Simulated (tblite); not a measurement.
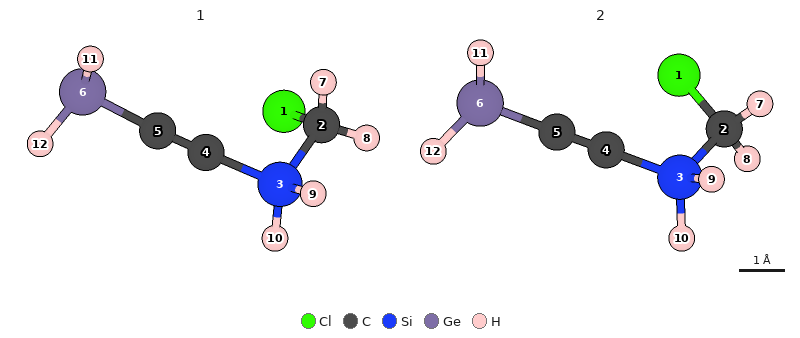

Two geometries of C3H6ClGeSi (multiplicity 2), drawn at one scale. One is the start of a relaxation, the other its converged end. Style: ball-and-stick. Shown at a tilt.

Computed with GFN2-xTB geometry optimisation, gas phase (tblite). 

Question: Which geometry has the lower energy?

Answer: Structure 1 is the relaxed one. Cl1 moves most after the best rigid fit: 1.03 Å. By element the largest moves are Cl 1.03 Å, H 0.96 Å, Ge 0.27 Å, Si 0.16 Å, C 0.16 Å. Some distances before and after: Si3–C4 1.793 → 1.847 Å, C2–Si3 1.869 → 1.917 Å, C5–Ge6 1.878 → 1.913 Å, Si3–H10 1.484 → 1.463 Å. Among the angles between lasting bonds that change: C5–Ge6–H12 114.5° → 102.9°, H11–Ge6–H12 114.8° → 103.4°, C5–Ge6–H11 112.4° → 102.5°. Among other motions, groups turn about C2–Si3 by about 50°. The energy falls by 11.1 kcal/mol in 98 geometry steps. Cost: 0.57 s on 1 thread of Arm Neoverse V2, on a shared host.
